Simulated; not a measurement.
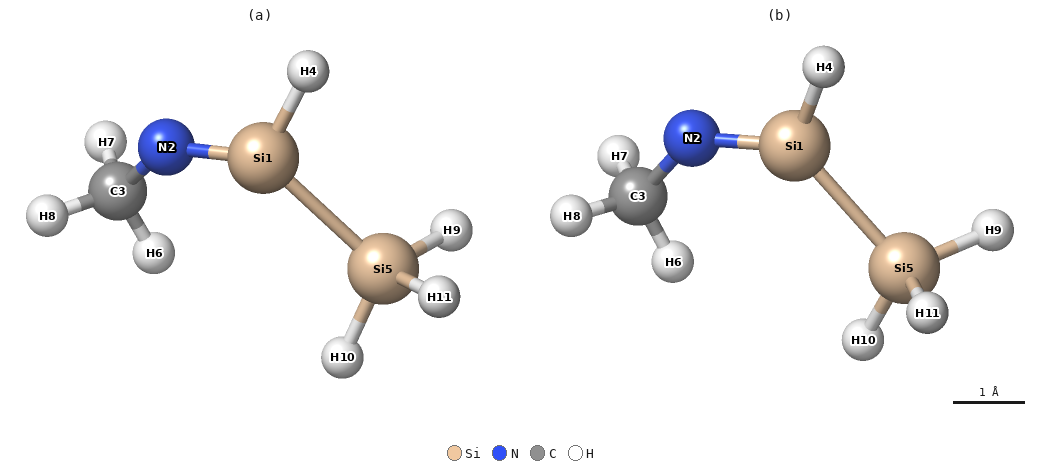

The structure of CH₇NSi₂ before (left) and after (right) a relaxation, at one scale.

A ball-and-stick model, seen at a tilt.

It is one of the separated products of a reaction.

Theory: RKS PBE0-D4/def2-TZVP. Set-up: force threshold 0.005 eV/Å; at most 200 steps.

Question: Describe what moved and what it gained.

Answer: The largest move after the best rigid fit is that of H11, 0.50 Å. By element the largest moves are H 0.50 Å, Si 0.36 Å, N 0.19 Å, C 0.10 Å. Near-neighbour distances that change, for instance: Si1–Si5 2.370 → 2.348 Å, Si1–H4 1.498 → 1.483 Å, Si5–H11 1.498 → 1.488 Å, Si5–H10 1.491 → 1.485 Å. Bond angles that change, for instance: H4–Si1–Si5 108.8° → 116.8°, Si1–N2–C3 138.8° → 134.4°, H10–Si5–H11 106.4° → 109.6°. After 16 geometry steps the energy has fallen by 0.243 eV. Largest force component: 0.68 eV/Å at the start, 0.0045 eV/Å at the end. The run took of the order of 120 core-seconds on a shared host.

Hardware used: 2 threads of AMD EPYC 7R13. The machine was shared, and the program was a development build.
